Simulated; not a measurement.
# States layer by layer in 1T-MnCl₂ monolayer

The density of states of 1T-MnCl₂ monolayer, projected onto the atoms of each layer (PBE-D3(BJ), 18 × 18 k-points in the plane). Symbols along the top name the layers, the dashed line is the valence edge. The brightest or darkest 1 % of values share one colour.

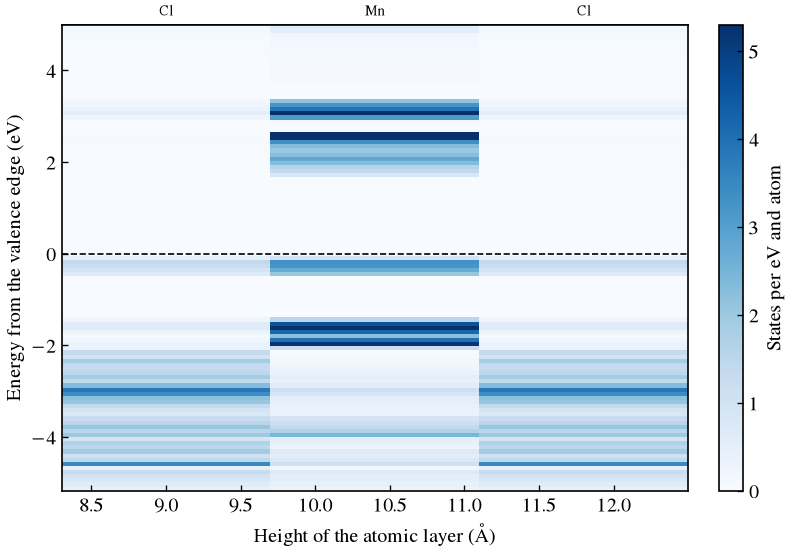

On this mesh of k-points the gap is 1.71 eV, and no layer has states in it. In the top 1 eV of the valence band the Mn layer at 10.4 Å has the most states per atom (1.03 per eV), in the lowest 1 eV of the conduction band the Mn layer at 10.4 Å (2.63). Only some of the empty bands were computed, so the map stops below the last of them and may lack states near its top. The sheet is a model: the run doesn't tell whether it can be made.

Run time: 42 s on 2 threads of Arm Neoverse V1, shared host (SCF, bands and DOS, PBE-D3(BJ), spin-polarised, MnCl2, 3 atoms, k-mesh 18×18×1, cutoff 420 eV).
